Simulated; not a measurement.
C4H9BO: molecular dynamics (part 1 of 4)

The run: molecular dynamics of C4H9BO, SMILES C=C(C)BCO. Method and program: RKS LDA/STO-3G.

It belongs to a series of runs on one base structure; here: dynamics from the last frame of an earlier run. Figures and captions count atoms from 1; the log counts them from 0 in places.

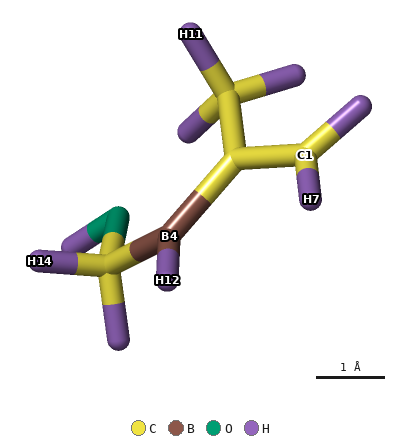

The structure as given in the input (stick view, seen at a tilt; atoms are numbered from 1 in the order of the input).

**Results in brief**

| quantity | value |
| --- | --- |
| outcome | finished |
| mean temperature over the second half | 118 K |
| trajectory | 266 steps, 133 fs |
| ensemble | nve |
| temperature in the input | 200.0 K |
| time step | 0.5 fs |
| potential energy (last step) | −6864.4366 eV |
| mean-field energy (last step) | −6864.4366 eV |
| largest force (length of the vector) (last step) | 1.400 eV/Å |
| hardware | 1 thread of Arm Neoverse V1, 24 GiB of memory available, shared host |
| wall time | 8.3 min |
| peak memory | 0.084 GiB |

So short a trajectory is not equilibrated.

**The input**
```yaml
crystal:
  periodic: [false, false, false]
  atoms:
    - { symbol: C, position_ang: [-1.465464, -1.52804, 0.877254] }
    - { symbol: C, position_ang: [-0.81652, -0.47412, 0.330226] }
    - { symbol: C, position_ang: [-0.805542, 0.912405, 0.981733] }
    - { symbol: B, position_ang: [0.066276, -0.69889, -0.889932] }
    - { symbol: C, position_ang: [1.215027, 0.288482, -1.300795] }
    - { symbol: O, position_ang: [1.411509, 1.446308, -0.458926] }
    - { symbol: H, position_ang: [-1.489036, -2.520988, 0.400147] }
    - { symbol: H, position_ang: [-1.98141, -1.435403, 1.847658] }
    - { symbol: H, position_ang: [0.133821, 1.408953, 0.647631] }
    - { symbol: H, position_ang: [-0.855209, 0.845563, 2.080525] }
    - { symbol: H, position_ang: [-1.68954, 1.495816, 0.612353] }
    - { symbol: H, position_ang: [-0.018121, -1.706977, -1.505167] }
    - { symbol: H, position_ang: [2.1578, -0.29566, -1.399494] }
    - { symbol: H, position_ang: [0.961706, 0.571975, -2.341794] }
    - { symbol: H, position_ang: [2.191835, 1.954266, -0.907691] }
basis:
  gaussian: { orbitals: STO-3G }
hamiltonian:
  xc: lda
md:
  timestep: 0.5
  n_steps: 266
  ensemble: nve
  temperature: 200.0
  initial_velocities: maxwell_boltzmann
  seed: 839798
scf:
  lower_state_search: "off"
```

Launched with:
```bash
dft run input.yaml --threads 1 --pin off --max-ram 2048MiB --backend cpu --events-out ev --progress --plain --runs-dir out
```

**The program's output**
```
Engine: dft, aarch64-unknown-linux-gnu
Functional definition: SPW92
  exchange = slater_x
  correlation = pw_c
these checks for a lower state are left out or cut short: stability, starts, cluster_reference, orbital_swaps, neighbouring_geometries, increment
599 factors; integrals over basis functions are off by at most 1.8e-5 eV
mean field evaluation 1: about -6864.3915 eV, gradient 1.1e1 eV
mean field evaluation 2: about -6863.9454 eV, gradient 1.7e1 eV
mean field evaluation 4: about -6864.7819 eV, gradient 2.6e0 eV
mean field evaluation 8: about -6864.6076 eV, gradient 8.8e-2 eV
mean field evaluation 16: about -6864.6076 eV, gradient 3.7e-6 eV
mean field -6864.60760830 eV, -252.2696766070 hartree, gradient 5.0e-6 eV, S^2 0.000000; 0 other end points of the search recorded, 0 dependent functions left out
the calculation of the forces begins
reference -6864.60763407 eV, -252.2696775539 hartree; 23, 23 occupied and 16, 16 virtual orbitals, 599 factors
md step     0: t =     0.00 fs  T =   200.0 K  F+E_penalty+E_count = -6864.60760830 eV  E_kin = 0.336076 eV  conserved = -6864.27153231 eV  (15 SCF iters)
these checks for a lower state are left out or cut short: stability, starts, cluster_reference, orbital_swaps, neighbouring_geometries, increment
599 factors; integrals over basis functions are off by at most 1.8e-5 eV
mean field -6864.58872778 eV, -252.2689827604 hartree, gradient 3.3e-6 eV, S^2 0.000000; 0 other end points of the search recorded, 0 dependent functions left out
the calculation of the forces begins
reference -6864.58875354 eV, -252.2689837073 hartree; 23, 23 occupied and 16, 16 virtual orbitals, 599 factors
md step     1: t =     0.50 fs  T =   188.9 K  F+E_penalty+E_count = -6864.58872778 eV  E_kin = 0.317415 eV  conserved = -6864.27131282 eV  (19 SCF iters)
[... from here on the SCF iterations and repeated set-up lines of each step are left out, up to the last step ...]
md step     2: t =     1.00 fs  T =   172.6 K  F+E_penalty+E_count = -6864.56102989 eV  E_kin = 0.290117 eV  conserved = -6864.27091270 eV  (19 SCF iters)
md step     3: t =     1.50 fs  T =   154.9 K  F+E_penalty+E_count = -6864.53083295 eV  E_kin = 0.260361 eV  conserved = -6864.27047224 eV  (19 SCF iters)
md step     4: t =     2.00 fs  T =   139.7 K  F+E_penalty+E_count = -6864.50500591 eV  E_kin = 0.234833 eV  conserved = -6864.27017294 eV  (19 SCF iters)
md step     5: t =     2.50 fs  T =   129.8 K  F+E_penalty+E_count = -6864.48819531 eV  E_kin = 0.218053 eV  conserved = -6864.27014198 eV  (19 SCF iters)
md step     6: t =     3.00 fs  T =   125.3 K  F+E_penalty+E_count = -6864.48091621 eV  E_kin = 0.210545 eV  conserved = -6864.27037124 eV  (19 SCF iters)
md step     7: t =     3.50 fs  T =   124.3 K  F+E_penalty+E_count = -6864.47967477 eV  E_kin = 0.208953 eV  conserved = -6864.27072156 eV  (19 SCF iters)
md step     8: t =     4.00 fs  T =   123.8 K  F+E_penalty+E_count = -6864.47905607 eV  E_kin = 0.208045 eV  conserved = -6864.27101072 eV  (19 SCF iters)
md step     9: t =     4.50 fs  T =   121.0 K  F+E_penalty+E_count = -6864.47449679 eV  E_kin = 0.203383 eV  conserved = -6864.27111395 eV  (19 SCF iters)
md step    10: t =     5.00 fs  T =   115.0 K  F+E_penalty+E_count = -6864.46423524 eV  E_kin = 0.193223 eV  conserved = -6864.27101194 eV  (19 SCF iters)
md step    11: t =     5.50 fs  T =   106.5 K  F+E_penalty+E_count = -6864.44968346 eV  E_kin = 0.178911 eV  conserved = -6864.27077231 eV  (19 SCF iters)
md step    12: t =     6.00 fs  T =    97.6 K  F+E_penalty+E_count = -6864.43444861 eV  E_kin = 0.163951 eV  conserved = -6864.27049739 eV  (13 SCF iters)
md step    13: t =     6.50 fs  T =    90.7 K  F+E_penalty+E_count = -6864.42276208 eV  E_kin = 0.152482 eV  conserved = -6864.27027965 eV  (13 SCF iters)
md step    14: t =     7.00 fs  T =    88.0 K  F+E_penalty+E_count = -6864.41802348 eV  E_kin = 0.147847 eV  conserved = -6864.27017656 eV  (13 SCF iters)
md step    15: t =     7.50 fs  T =    90.2 K  F+E_penalty+E_count = -6864.42184740 eV  E_kin = 0.151637 eV  conserved = -6864.27021065 eV  (13 SCF iters)
md step    16: t =     8.00 fs  T =    97.2 K  F+E_penalty+E_count = -6864.43367993 eV  E_kin = 0.163306 eV  conserved = -6864.27037346 eV  (14 SCF iters)
md step    17: t =     8.50 fs  T =   107.3 K  F+E_penalty+E_count = -6864.45092963 eV  E_kin = 0.180300 eV  conserved = -6864.27062968 eV  (14 SCF iters)
md step    18: t =     9.00 fs  T =   118.2 K  F+E_penalty+E_count = -6864.46954263 eV  E_kin = 0.198622 eV  conserved = -6864.27092073 eV  (20 SCF iters)
md step    19: t =     9.50 fs  T =   127.2 K  F+E_penalty+E_count = -6864.48495363 eV  E_kin = 0.213782 eV  conserved = -6864.27117169 eV  (20 SCF iters)
md step    20: t =    10.00 fs  T =   132.1 K  F+E_penalty+E_count = -6864.49328691 eV  E_kin = 0.221981 eV  conserved = -6864.27130578 eV  (20 SCF iters)
md step    21: t =    10.50 fs  T =   131.7 K  F+E_penalty+E_count = -6864.49255964 eV  E_kin = 0.221292 eV  conserved = -6864.27126776 eV  (20 SCF iters)
md step    22: t =    11.00 fs  T =   126.4 K  F+E_penalty+E_count = -6864.48350758 eV  E_kin = 0.212454 eV  conserved = -6864.27105365 eV  (20 SCF iters)
md step    23: t =    11.50 fs  T =   118.3 K  F+E_penalty+E_count = -6864.46959578 eV  E_kin = 0.198867 eV  conserved = -6864.27072881 eV  (20 SCF iters)
md step    24: t =    12.00 fs  T =   110.4 K  F+E_penalty+E_count = -6864.45594728 eV  E_kin = 0.185527 eV  conserved = -6864.27042069 eV  (20 SCF iters)
md step    25: t =    12.50 fs  T =   105.4 K  F+E_penalty+E_count = -6864.44736327 eV  E_kin = 0.177097 eV  conserved = -6864.27026672 eV  (14 SCF iters)
md step    26: t =    13.00 fs  T =   104.7 K  F+E_penalty+E_count = -6864.44623343 eV  E_kin = 0.175894 eV  conserved = -6864.27033934 eV  (13 SCF iters)
md step    27: t =    13.50 fs  T =   107.6 K  F+E_penalty+E_count = -6864.45145537 eV  E_kin = 0.180859 eV  conserved = -6864.27059674 eV  (14 SCF iters)
md step    28: t =    14.00 fs  T =   112.0 K  F+E_penalty+E_count = -6864.45906792 eV  E_kin = 0.188162 eV  conserved = -6864.27090600 eV  (20 SCF iters)
md step    29: t =    14.50 fs  T =   114.9 K  F+E_penalty+E_count = -6864.46425624 eV  E_kin = 0.193132 eV  conserved = -6864.27112387 eV  (20 SCF iters)
md step    30: t =    15.00 fs  T =   114.5 K  F+E_penalty+E_count = -6864.46354223 eV  E_kin = 0.192370 eV  conserved = -6864.27117183 eV  (20 SCF iters)
md step    31: t =    15.50 fs  T =   110.1 K  F+E_penalty+E_count = -6864.45602689 eV  E_kin = 0.184968 eV  conserved = -6864.27105848 eV  (20 SCF iters)
md step    32: t =    16.00 fs  T =   102.6 K  F+E_penalty+E_count = -6864.44332638 eV  E_kin = 0.172478 eV  conserved = -6864.27084882 eV  (20 SCF iters)
md step    33: t =    16.50 fs  T =    94.0 K  F+E_penalty+E_count = -6864.42861150 eV  E_kin = 0.157990 eV  conserved = -6864.27062195 eV  (14 SCF iters)
md step    34: t =    17.00 fs  T =    86.3 K  F+E_penalty+E_count = -6864.41539044 eV  E_kin = 0.144949 eV  conserved = -6864.27044137 eV  (14 SCF iters)
md step    35: t =    17.50 fs  T =    81.0 K  F+E_penalty+E_count = -6864.40648885 eV  E_kin = 0.136142 eV  conserved = -6864.27034660 eV  (14 SCF iters)
md step    36: t =    18.00 fs  T =    79.2 K  F+E_penalty+E_count = -6864.40339393 eV  E_kin = 0.133040 eV  conserved = -6864.27035410 eV  (13 SCF iters)
md step    37: t =    18.50 fs  T =    80.6 K  F+E_penalty+E_count = -6864.40597949 eV  E_kin = 0.135522 eV  conserved = -6864.27045789 eV  (13 SCF iters)
md step    38: t =    19.00 fs  T =    84.5 K  F+E_penalty+E_count = -6864.41260189 eV  E_kin = 0.141971 eV  conserved = -6864.27063096 eV  (14 SCF iters)
md step    39: t =    19.50 fs  T =    89.1 K  F+E_penalty+E_count = -6864.42054400 eV  E_kin = 0.149716 eV  conserved = -6864.27082795 eV  (20 SCF iters)
md step    40: t =    20.00 fs  T =    92.7 K  F+E_penalty+E_count = -6864.42674444 eV  E_kin = 0.155750 eV  conserved = -6864.27099435 eV  (20 SCF iters)
md step    41: t =    20.50 fs  T =    93.8 K  F+E_penalty+E_count = -6864.42866867 eV  E_kin = 0.157589 eV  conserved = -6864.27107928 eV  (20 SCF iters)
md step    42: t =    21.00 fs  T =    91.7 K  F+E_penalty+E_count = -6864.42511512 eV  E_kin = 0.154067 eV  conserved = -6864.27104846 eV  (20 SCF iters)
md step    43: t =    21.50 fs  T =    86.8 K  F+E_penalty+E_count = -6864.41673068 eV  E_kin = 0.145832 eV  conserved = -6864.27089894 eV  (20 SCF iters)
md step    44: t =    22.00 fs  T =    80.6 K  F+E_penalty+E_count = -6864.40602278 eV  E_kin = 0.135355 eV  conserved = -6864.27066769 eV  (20 SCF iters)
md step    45: t =    22.50 fs  T =    75.2 K  F+E_penalty+E_count = -6864.39673757 eV  E_kin = 0.126307 eV  conserved = -6864.27043087 eV  (14 SCF iters)
md step    46: t =    23.00 fs  T =    72.8 K  F+E_penalty+E_count = -6864.39264600 eV  E_kin = 0.122364 eV  conserved = -6864.27028236 eV  (14 SCF iters)
md step    47: t =    23.50 fs  T =    74.9 K  F+E_penalty+E_count = -6864.39609218 eV  E_kin = 0.125802 eV  conserved = -6864.27029038 eV  (14 SCF iters)
md step    48: t =    24.00 fs  T =    81.2 K  F+E_penalty+E_count = -6864.40696342 eV  E_kin = 0.136508 eV  conserved = -6864.27045519 eV  (14 SCF iters)
md step    49: t =    24.50 fs  T =    90.4 K  F+E_penalty+E_count = -6864.42269420 eV  E_kin = 0.151990 eV  conserved = -6864.27070452 eV  (14 SCF iters)
md step    50: t =    25.00 fs  T =   100.2 K  F+E_penalty+E_count = -6864.43935982 eV  E_kin = 0.168424 eV  conserved = -6864.27093549 eV  (14 SCF iters)
md step    51: t =    25.50 fs  T =   108.4 K  F+E_penalty+E_count = -6864.45324570 eV  E_kin = 0.182176 eV  conserved = -6864.27106943 eV  (20 SCF iters)
md step    52: t =    26.00 fs  T =   113.7 K  F+E_penalty+E_count = -6864.46208427 eV  E_kin = 0.191005 eV  conserved = -6864.27107960 eV  (20 SCF iters)
md step    53: t =    26.50 fs  T =   115.8 K  F+E_penalty+E_count = -6864.46551975 eV  E_kin = 0.194534 eV  conserved = -6864.27098549 eV  (20 SCF iters)
md step    54: t =    27.00 fs  T =   115.5 K  F+E_penalty+E_count = -6864.46484931 eV  E_kin = 0.194016 eV  conserved = -6864.27083283 eV  (20 SCF iters)
md step    55: t =    27.50 fs  T =   114.1 K  F+E_penalty+E_count = -6864.46233285 eV  E_kin = 0.191659 eV  conserved = -6864.27067410 eV  (14 SCF iters)
md step    56: t =    28.00 fs  T =   113.0 K  F+E_penalty+E_count = -6864.46037626 eV  E_kin = 0.189822 eV  conserved = -6864.27055400 eV  (14 SCF iters)
md step    57: t =    28.50 fs  T =   113.3 K  F+E_penalty+E_count = -6864.46081982 eV  E_kin = 0.190320 eV  conserved = -6864.27049970 eV  (13 SCF iters)
md step    58: t =    29.00 fs  T =   115.4 K  F+E_penalty+E_count = -6864.46448704 eV  E_kin = 0.193967 eV  conserved = -6864.27051955 eV  (14 SCF iters)
md step    59: t =    29.50 fs  T =   119.3 K  F+E_penalty+E_count = -6864.47105092 eV  E_kin = 0.200449 eV  conserved = -6864.27060211 eV  (20 SCF iters)
md step    60: t =    30.00 fs  T =   124.1 K  F+E_penalty+E_count = -6864.47920156 eV  E_kin = 0.208478 eV  conserved = -6864.27072388 eV  (20 SCF iters)
md step    61: t =    30.50 fs  T =   128.6 K  F+E_penalty+E_count = -6864.48701607 eV  E_kin = 0.216159 eV  conserved = -6864.27085736 eV  (20 SCF iters)
md step    62: t =    31.00 fs  T =   131.8 K  F+E_penalty+E_count = -6864.49242229 eV  E_kin = 0.221450 eV  conserved = -6864.27097208 eV  (20 SCF iters)
md step    63: t =    31.50 fs  T =   132.5 K  F+E_penalty+E_count = -6864.49370344 eV  E_kin = 0.222669 eV  conserved = -6864.27103428 eV  (20 SCF iters)
md step    64: t =    32.00 fs  T =   130.3 K  F+E_penalty+E_count = -6864.49003356 eV  E_kin = 0.219023 eV  conserved = -6864.27101049 eV  (20 SCF iters)
md step    65: t =    32.50 fs  T =   125.6 K  F+E_penalty+E_count = -6864.48198781 eV  E_kin = 0.211108 eV  conserved = -6864.27087957 eV  (20 SCF iters)
md step    66: t =    33.00 fs  T =   119.7 K  F+E_penalty+E_count = -6864.47181170 eV  E_kin = 0.201152 eV  conserved = -6864.27065993 eV  (20 SCF iters)
md step    67: t =    33.50 fs  T =   114.6 K  F+E_penalty+E_count = -6864.46306800 eV  E_kin = 0.192642 eV  conserved = -6864.27042602 eV  (20 SCF iters)
md step    68: t =    34.00 fs  T =   112.6 K  F+E_penalty+E_count = -6864.45944831 eV  E_kin = 0.189161 eV  conserved = -6864.27028753 eV  (14 SCF iters)
md step    69: t =    34.50 fs  T =   114.7 K  F+E_penalty+E_count = -6864.46310618 eV  E_kin = 0.192781 eV  conserved = -6864.27032565 eV  (14 SCF iters)
md step    70: t =    35.00 fs  T =   120.8 K  F+E_penalty+E_count = -6864.47344743 eV  E_kin = 0.202912 eV  conserved = -6864.27053507 eV  (14 SCF iters)
md step    71: t =    35.50 fs  T =   128.8 K  F+E_penalty+E_count = -6864.48722114 eV  E_kin = 0.216400 eV  conserved = -6864.27082102 eV  (20 SCF iters)
md step    72: t =    36.00 fs  T =   136.2 K  F+E_penalty+E_count = -6864.49993714 eV  E_kin = 0.228878 eV  conserved = -6864.27105940 eV  (20 SCF iters)
md step    73: t =    36.50 fs  T =   140.8 K  F+E_penalty+E_count = -6864.50776486 eV  E_kin = 0.236602 eV  conserved = -6864.27116296 eV  (19 SCF iters)
md step    74: t =    37.00 fs  T =   141.5 K  F+E_penalty+E_count = -6864.50890639 eV  E_kin = 0.237792 eV  conserved = -6864.27111480 eV  (19 SCF iters)
md step    75: t =    37.50 fs  T =   138.6 K  F+E_penalty+E_count = -6864.50391717 eV  E_kin = 0.232959 eV  conserved = -6864.27095788 eV  (19 SCF iters)
md step    76: t =    38.00 fs  T =   133.5 K  F+E_penalty+E_count = -6864.49509335 eV  E_kin = 0.224331 eV  conserved = -6864.27076278 eV  (19 SCF iters)
md step    77: t =    38.50 fs  T =   127.8 K  F+E_penalty+E_count = -6864.48540574 eV  E_kin = 0.214811 eV  conserved = -6864.27059435 eV  (19 SCF iters)
md step    78: t =    39.00 fs  T =   123.2 K  F+E_penalty+E_count = -6864.47748146 eV  E_kin = 0.206988 eV  conserved = -6864.27049302 eV  (19 SCF iters)
md step    79: t =    39.50 fs  T =   120.5 K  F+E_penalty+E_count = -6864.47293806 eV  E_kin = 0.202466 eV  conserved = -6864.27047230 eV  (14 SCF iters)
md step    80: t =    40.00 fs  T =   120.0 K  F+E_penalty+E_count = -6864.47213994 eV  E_kin = 0.201615 eV  conserved = -6864.27052518 eV  (19 SCF iters)
md step    81: t =    40.50 fs  T =   121.2 K  F+E_penalty+E_count = -6864.47428516 eV  E_kin = 0.203650 eV  conserved = -6864.27063504 eV  (20 SCF iters)
md step    82: t =    41.00 fs  T =   123.1 K  F+E_penalty+E_count = -6864.47766929 eV  E_kin = 0.206889 eV  conserved = -6864.27078066 eV  (20 SCF iters)
md step    83: t =    41.50 fs  T =   124.4 K  F+E_penalty+E_count = -6864.48003830 eV  E_kin = 0.209103 eV  conserved = -6864.27093530 eV  (20 SCF iters)
md step    84: t =    42.00 fs  T =   123.8 K  F+E_penalty+E_count = -6864.47905487 eV  E_kin = 0.207998 eV  conserved = -6864.27105715 eV  (20 SCF iters)
md step    85: t =    42.50 fs  T =   120.1 K  F+E_penalty+E_count = -6864.47298281 eV  E_kin = 0.201894 eV  conserved = -6864.27108875 eV  (20 SCF iters)
md step    86: t =    43.00 fs  T =   113.4 K  F+E_penalty+E_count = -6864.46156446 eV  E_kin = 0.190585 eV  conserved = -6864.27097947 eV  (20 SCF iters)
md step    87: t =    43.50 fs  T =   104.7 K  F+E_penalty+E_count = -6864.44673034 eV  E_kin = 0.176000 eV  conserved = -6864.27073081 eV  (20 SCF iters)
md step    88: t =    44.00 fs  T =    96.4 K  F+E_penalty+E_count = -6864.43248699 eV  E_kin = 0.162058 eV  conserved = -6864.27042910 eV  (14 SCF iters)
```
